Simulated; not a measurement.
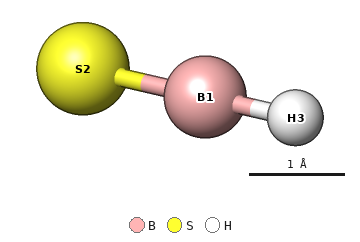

*The input geometry (ball-and-stick view, seen at an oblique angle; atoms are numbered from 1 in the order of the input).*

Bond lengths as drawn: B–H 1.18 Å and B–S 1.59 Å.

**Frequency calculation, with input and output: BHS**

BHS (hydrogen boron sulfide), SMILES B=S, computed with wB97X-V/def2-TZVP, RKS.

The geometry was optimised with wB97X-V/def2-TZVP. Figures and captions count atoms from 1; the log counts them from 0 in places.

## The program's output
```
Functional definition: wB97X-V
  name "wB97X-V"
  parameter omega = 0.3/bohr
  parameter cx = 0.167
  parameter cx1 = 0.603
  parameter cx2 = 1.194
  parameter css0 = 0.556
  parameter css1 = -0.257
  parameter cos0 = 1.219
  parameter cos1 = -1.850
  parameter b = 6.0
  parameter c = 0.01
  exchange = spin_sum(e_x_unif_sr(omega)*poly(b97_u_x, 1 - cx, cx1, cx2)) + cx*exact_x_sr(omega) + exact_x_lr(omega)
  correlation = spin_sum(e_c_pw_same_spin*poly(b97_u_same, css0, css1))
      + integral(e_c_pw_opposite_spin*poly(b97_u_opposite, cos0, cos1)) + vv10(b, c)
484 factors; their error is unknown
127 factors; integrals over basis functions are off by at most 3.0e-5 eV
mean field evaluation 1: about -11526.0986 eV, gradient 1.4e1 eV
mean field evaluation 2: about -11526.4404 eV, gradient 1.1e1 eV
mean field evaluation 4: about -11526.7122 eV, gradient 7.5e-1 eV
mean field evaluation 8: about -11526.7285 eV, gradient 1.1e-1 eV
mean field evaluation 16: about -11526.7285 eV, gradient 1.1e-5 eV
mean field -11526.72854065 eV, -423.5994607716 hartree, gradient 1.1e-5 eV, S^2 0.000000; 0 other end points of the search recorded, 0 dependent functions left out
the calculation of the forces begins
reference -11526.72853913 eV, -423.5994607160 hartree; 11, 11 occupied and 63, 63 virtual orbitals, 484 factors
these checks for a lower state are left out or cut short: stability, starts, cluster_reference, orbital_swaps, neighbouring_geometries, increment
484 factors; their error is unknown
127 factors; integrals over basis functions are off by at most 3.0e-5 eV
mean field -11526.72852700 eV, -423.5994602700 hartree, gradient 2.9e-6 eV, S^2 0.000000; 0 other end points of the search recorded, 0 dependent functions left out
[... from here on the field's lines of each further geometry are left out, up to the last ...]
the calculation of the forces begins
reference -11526.72845267 eV, -423.5994575383 hartree; 11, 11 occupied and 63, 63 virtual orbitals, 484 factors
these checks for a lower state are left out or cut short: stability, starts, cluster_reference, orbital_swaps, neighbouring_geometries, increment
484 factors; their error is unknown
127 factors; integrals over basis functions are off by at most 3.0e-5 eV
mean field -11526.72845882 eV, -423.5994577646 hartree, gradient 2.5e-6 eV, S^2 0.000000; 0 other end points of the search recorded, 0 dependent functions left out
the calculation of the forces begins
reference -11526.72845731 eV, -423.5994577090 hartree; 11, 11 occupied and 63, 63 virtual orbitals, 484 factors
Total energy: -11526.72853913 eV, -423.5994607160 hartree
Atom 0 at    -0.038226    -0.014207     0.133374 Å, force    -0.000220     0.000506     0.001187 eV/Å
Atom 1 at     0.398575     0.147337    -1.391272 Å, force    -0.000018    -0.000256    -0.000115 eV/Å
Atom 2 at    -0.360349    -0.133130     1.257888 Å, force     0.000238    -0.000250    -0.001072 eV/Å
Dipole moment:    -0.088529    -0.032738     0.309010 e Å
Vibrations: 752.28 752.28 1230.56 2844.22 cm⁻¹, zero-point energy 0.345875 eV
```

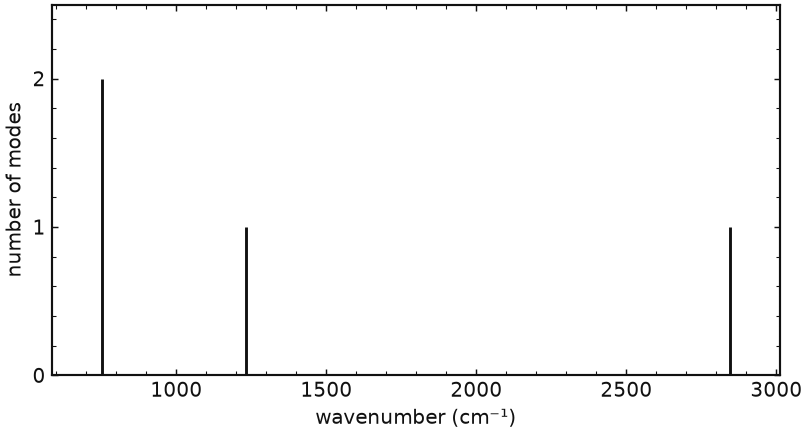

*Harmonic vibrational wavenumbers from the force constants; neighbouring modes closer than 10 cm⁻¹ are counted in one stick.*

4 modes from 752 to 2844 cm⁻¹, none imaginary.

This output came from the following input.

## Input
```yaml
basis:
  gaussian: {orbitals: def2-TZVP}
crystal:
  periodic: [false, false, false]
  atoms:
    - symbol: B
      position_ang: [-0.038226, -0.014207, 0.133374]
    - symbol: S
      position_ang: [0.398575, 0.147337, -1.391272]
    - symbol: H
      position_ang: [-0.360349, -0.133130, 1.257888]
hamiltonian: {xc: {name: wB97X-V}}
phonons: {temperatures: {t_min: 298.15, t_max: 298.15, t_step: 1}}
```

Run as:
```bash
dft run molecule.yaml --threads 1 --pin off --max-ram 3480MiB --events-out events.jsonl --progress --plain --runs-dir runs
```

## Key numbers

| quantity | value |
| --- | --- |
| outcome | converged |
| total energy | −423.599461 hartree |
| basis functions | 74 |
| largest force | 0.001 eV/Å |
| zero-point energy | 0.012711 hartree |
| dipole moment | 1.55 D |
| wavenumbers, lowest and highest | 752 and 2844 cm⁻¹ |
| hardware | 1 thread of Arm Neoverse V1, 24 GiB of memory available, shared host |
| wall time | 36 s |
| peak memory | 0.13 GiB |
